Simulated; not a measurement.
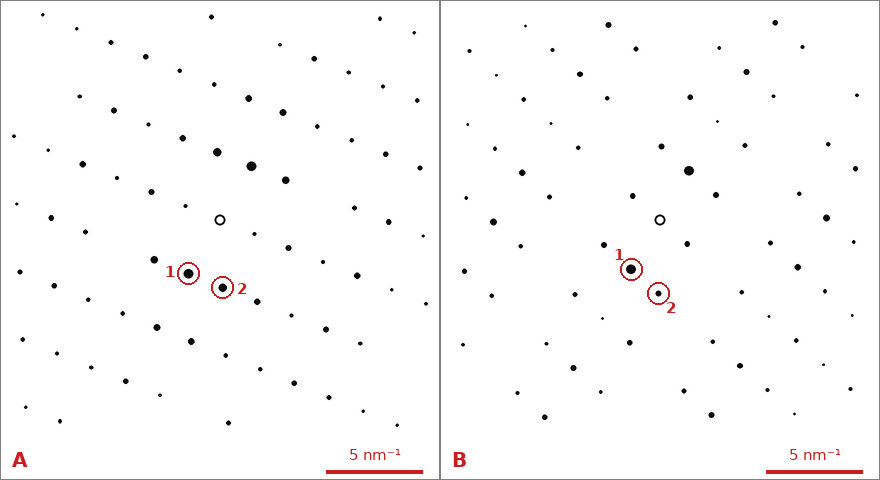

Kinematic electron diffraction patterns (120 kV, B = 0.5 Å², same scale) along [011] of the run's own cell, for the start and the end of one relaxation of TlBSe2 with the program, DFT, PAW plane waves, r2scan. k mesh 6×6×6. The start is a generated model structure, and the relaxation ends in the nearest stationary point of its symmetry, not necessarily the ground state. Spot 1 is -1 1 -1 and spot 2 is -2 1 -1 in both.

Start structure:

```yaml
crystal:
  lattice:
    - [0.00000, 5.95848, 0.00000]
    - [5.95848, 0.00000, 0.00000]
    - [2.97924, 2.97924, -5.42677]
  atoms:
    - { symbol: Tl, position: [0.00000, 0.00000, 0.00000] }
    - { symbol: Tl, position: [0.75000, 0.25000, 0.50000] }
    - { symbol: B, position: [0.50000, 0.50000, 0.00000] }
    - { symbol: B, position: [0.25000, 0.75000, 0.50000] }
    - { symbol: Se, position: [0.37500, 0.39500, 0.75000] }
    - { symbol: Se, position: [0.60500, 0.12500, 0.25000] }
    - { symbol: Se, position: [0.87500, 0.85500, 0.75000] }
    - { symbol: Se, position: [0.14500, 0.62500, 0.25000] }
```

**Which pattern belongs to the start structure, and which to the relaxed one?**

B is the start: its cell gives d(1) = 3.328 Å, d(2) = 2.588 Å and an angle of 29.1°. A is the relaxed structure, with d(1) = 3.050 Å (-8.3 %), d(2) = 2.803 Å (+8.3 %) and 32.8°.

**Name reflections whose intensity changes strongly on relaxation.**

3 -1 1, 2 0 0, 4 -2 2 come into sight; 2 -2 2 goes from 0.16 to 21 % of the strongest spot; 4 0 0 goes from 0.21 to 13 % of the strongest spot; 1 0 0 goes from 11 to 1 % of the strongest spot.

**Summarise the relaxation behind the change.**

The volume changed by -7.2 % to 22.35 Å³ an atom; with the mean shift removed, the atoms moved by up to 0.72 Å relative to the cell (Se most); the space group stayed I-42d (No. 122); the free energy fell by 970 meV an atom. Relaxed cell: a = 6.696 Å, b = 6.696 Å, c = 6.190 Å, α = 57.26°, β = 57.26°, γ = 90.00°.

The run behind this (8 atoms in its input) took 9.3 min on 2 threads of Arm Neoverse V1, with a peak memory of 1.1 GiB. Launch command: `dft run input.yaml --threads 2 --pin off --max-ram 2560MiB --backend cpu --events-out ev --progress --plain --runs-dir out`. The host was shared, so the time is rough. The program was a development build.
